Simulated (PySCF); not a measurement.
# C5H9BOSi: what the fields show

Input file:

```
{"job": {"kind": "uv", "xc": "CAM-B3LYP", "basis": "def2-SVPD", "nstates": 8, "ntriplets": 3}, "charge": 0, "multiplicity": 1}
C      3.249587    -1.407412    -0.161655
C      2.232344    -1.148381     0.425254
Si     0.636920    -0.716272     1.295394
O     -0.556515    -1.773811     0.860769
C     -1.459973    -1.341072    -0.117866
C     -1.597408     0.193513    -0.105501
B     -0.285498     0.826698     0.505529
C      0.065164     2.349430     0.391348
H      4.141085    -1.646256    -0.668541
H      0.821144    -1.035827     2.712568
H     -1.096520    -1.671709    -1.099755
H     -2.414093    -1.842987     0.075174
H     -1.897454     0.555034    -1.090479
H     -2.413653     0.464757     0.575332
H      0.436017     2.769010     1.325169
H      0.883746     2.460866    -0.321979
H     -0.751893     2.976450     0.038791
```

Run with:

```sh
OMP_NUM_THREADS=1 python probes_run.py task.json out
```

Geometry: GFN2-xTB.

Computed with CAM-B3LYP/def2-SVPD, SCF density, gas phase in PySCF.

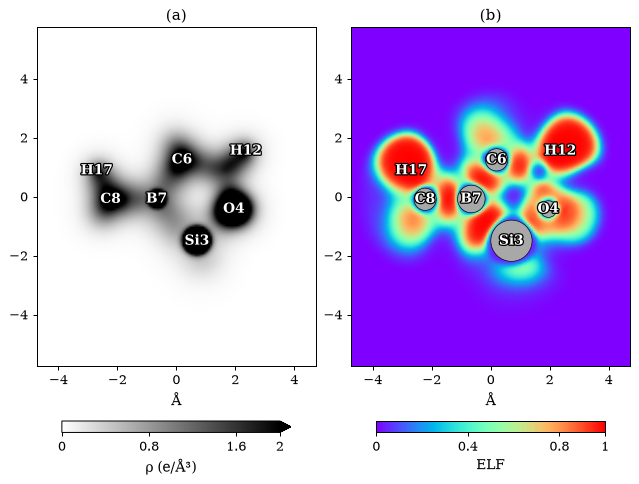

Figure 1. (a) electron density; (b) ELF on the plane of atoms O4, Si3 and B7. Grey discs cover the atomic cores in the ELF map.

Read the bonding off the picture.

Answer.
- The section cuts through Si, O, C, B and H sites.
- C–B (1.57 Å): ρ is about 1.4 e/Å³ halfway; the ELF peaks at about 1 between the atoms (localised, covalent bonding).
- Si–O (1.65 Å): the density is about 1.1 e/Å³ at the midpoint; the ELF peaks at about 0.90 between the atoms: a polar covalent bond.
- Si–B (1.96 Å): ρ is about 0.87 e/Å³ halfway; the ELF peaks at about 1 between the atoms (a shared electron pair).
- The ELF also peaks beside O4, away from the bonds: lone-pair regions.

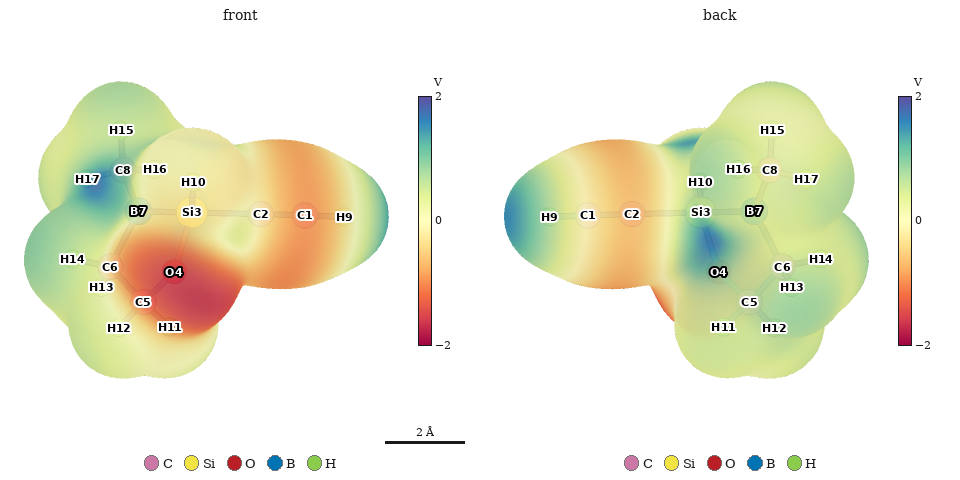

Figure 2. The molecular electrostatic potential painted on the density surface at 0.002 e/bohr³, seen from the front and from behind; the colour scale runs from red (negative) to blue (positive).

Describe the electrostatic potential map.

Answer. The most negative region (about −1.7 V, or −39 kcal/mol for a unit charge) lies over O4, the most positive (about +1.6 V, or +37 kcal/mol for a unit charge) over B7 and H9. O4 is a likely acceptor of a hydrogen bond.

The TDDFT CAM-B3LYP/def2-SVPD run behind this (17 atoms in its input) took 60 s on one thread of Arm Neoverse V2, with a peak memory of 1 GiB. The host was shared with other jobs, which can slow a run.
